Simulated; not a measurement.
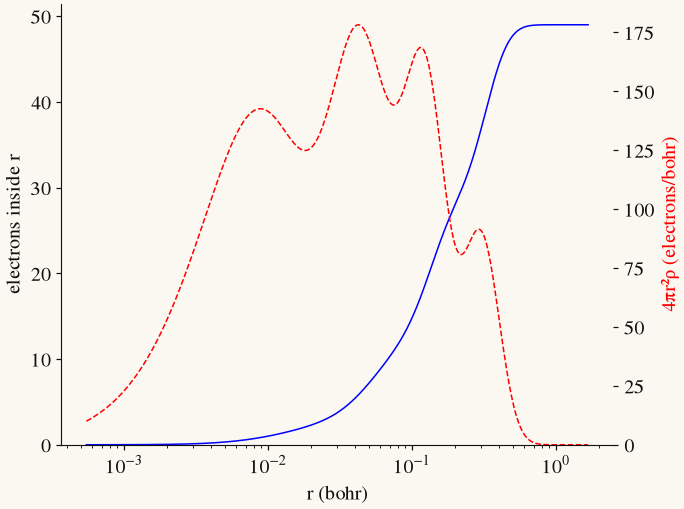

The uranium ion U⁴³⁺; electrons: [Kr] 4d10 4f3 (4f5/2: 3). Method: Dirac Kohn-Sham, PBE, spin-unpolarised, spherical densities, finite nucleus; computed with the in-house radial solver.

The plot shows the number of electrons inside radius r (solid) and the radial density 4πr²ρ (dashed).

> Describe it and give its main numbers.

The count levels off at 49 electrons. Half of them lie within 0.163 bohr, 90 % within 0.396 bohr and 99 % within 0.564 bohr. The radial density has minima at 0.0180, 0.0749 and 0.219 bohr, where the count stands at 2.1, 11.0 and 29.6; these part the shells that the density resolves.

Time and hardware: the run behind this took 0.15 s (wall time) on one thread (processor not recorded).
